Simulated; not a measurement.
# SnSeO: what a guessed cell relaxes into

Aim: relax a trial structure of SnSeO and see where it ends.

Computed with an electronic-structure code (DFT PBE, scalar-relativistic, plane waves, PAW, unless a step's input says otherwise).

1 further run of the same task is left out (it didn't finish).

## 1. The structure to begin with

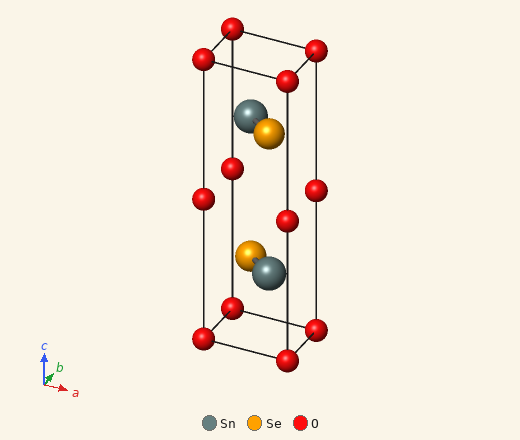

Start, viewed slightly off an axis; tin teal, selenium orange, oxygen red. Atoms on the faces are drawn again on the opposite ones.

Coordinates:

```cif
data_structure
_symmetry_space_group_name_H-M 'P 1'
_symmetry_Int_Tables_number 1
_cell_length_a 3.9805
_cell_length_b 3.9805
_cell_length_c 9.8684
_cell_angle_alpha 90.000
_cell_angle_beta 90.000
_cell_angle_gamma 120.000
_cell_volume 135.41
loop_
_atom_site_label
_atom_site_type_symbol
_atom_site_fract_x
_atom_site_fract_y
_atom_site_fract_z
_atom_site_occupancy
Sn1 Sn 0.33333 0.66667 0.75000 1
Sn2 Sn 0.66667 0.33333 0.25000 1
Se1 Se 0.33333 0.66667 0.25000 1
Se2 Se 0.66667 0.33333 0.75000 1
O1 O 0.00000 0.00000 0.00000 1
O2 O 0.00000 0.00000 0.50000 1
```

Recipe of the guess: species swapped into a database cell of KZnP (P6_3/mmc, No. 194), with O on the K sites, Sn on the Zn sites and Se on the P sites. The dimensions are guesses.

## 2. A first look at the guess

input.yaml reads:

```yaml
crystal:
  lattice:
    - [3.98046377, 0.0, 0.0]
    - [-1.99023189, 3.44718275, 0.0]
    - [0.0, 0.0, 9.86843594]
  atoms:
    - { symbol: Sn, position: [0.33333333, 0.66666667, 0.75] }
    - { symbol: Sn, position: [0.66666667, 0.33333333, 0.25] }
    - { symbol: Se, position: [0.33333333, 0.66666667, 0.25] }
    - { symbol: Se, position: [0.66666667, 0.33333333, 0.75] }
    - { symbol: O, position: [0.0, 0.0, 0.0] }
    - { symbol: O, position: [0.0, 0.0, 0.5] }
basis:
  ecutwfc: 420
kpoints:
  mp_grid: { grid: [6, 6, 2] }
hamiltonian:
  xc: pbe
scf:
  occupations: { method: gaussian, width: 0.1 }
  lower_state_search: "off"
output:
  forces: true
  stress: true
  eigenvalues: true
```

Started as:

```sh
> dft run input.yaml --threads 1 --pin off --max-ram 2560MiB --backend cpu --events-out ev --progress --plain --runs-dir out
```

Output, cut to the lines that bear on the results:

```text
Warning: RAYON_NUM_THREADS=1 ignored (pool sized by the plan → 1); use --threads N
[...]
Pseudopotentials: kind: paw
Pseudopotential: Sn, paw, valence charge 14, recommended cutoff 420 eV (normal), Sn.paw
Pseudopotential: Se, paw, valence charge 16, recommended cutoff 420 eV (normal), Se.paw
Pseudopotential: O, paw, valence charge 6, recommended cutoff 420 eV (normal), O.paw
Functional definition: PBE
[...]
Crystal: 6 atoms, lattice volume = 135.409 Å³
Basis set: ecut = 420 eV, 2661 PW (Γ), exchange–correlation on 54×54×144 points (8 copies of the dense FFT grid, shifted against one another)
Bands: 44, of which v1, the nominal top of the filled ones, is band 36 counted from 1 (35 counted from 0)
Symmetry: 24 space group operations
[...]
SCF converged after 7 iterations
Free energy (F): -24107.654707 eV
[...]
E sigma→0 (E₀):  -24107.626821 eV
Entropy (-TS):   -0.055772 eV (-9.295 meV/atom)
Fermi energy:    6.874915 eV
[...]
--- Forces (eV/Å), atoms counted from 1 ---
  atom   1  Sn    -0.00000000    -0.00000000     0.00000000
  atom   2  Sn    -0.00000000     0.00000000    -0.00000000
  atom   3  Se    -0.00000000    -0.00000000    -0.00000000
  atom   4  Se     0.00000000     0.00000000     0.00000000
  atom   5  O     -0.00000000    -0.00000000    -0.00000000
  atom   6  O      0.00000000    -0.00000000     0.00000000
[...]
--- Stress (GPa, compression-positive) ---
       36.605067      -0.000000       0.000000
       -0.000000      36.605067       0.000000
        0.000000       0.000000     -17.194820
  P = ⅓ Tr σ = 18.6718 GPa (186.718 kbar)
--- Band table (eV; the first three rows and the last of 14) ---
[...]
```

Wall time 3.5 s (1 thread of AMD EPYC 7B13 (Zen 3), shared host); peak memory 0.48 GiB.

Read-out: pressure 18.7 GPa, largest force 0.00 eV/Å, gap on this mesh none (metal). A guess like this is first relaxed loosely on the coarse mesh.

(Part 1 of 3 ends here.)
